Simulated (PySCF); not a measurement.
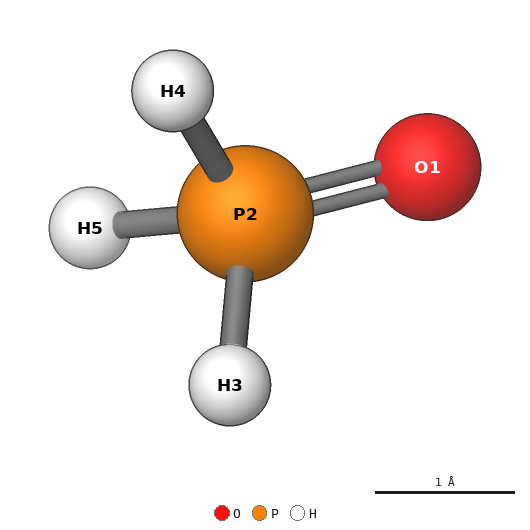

The computed structure is the end point of a PBE0-D3(BJ)/def2-SVP optimisation. No frequency run is at hand to confirm it as a minimum.

Give these bond angles: O1–P2–H3, H3–P2–H4.

```csv
angle,degrees
O1–P2–H3,117.7
H3–P2–H4,100.1
```

The PBE0-D3(BJ)/def2-SVP geometry optimisation behind this (5 atoms in its input) took 2.2 s of wall time on one thread of Arm Neoverse V1, with a peak memory of 0.26 GiB. The host was shared with other jobs.
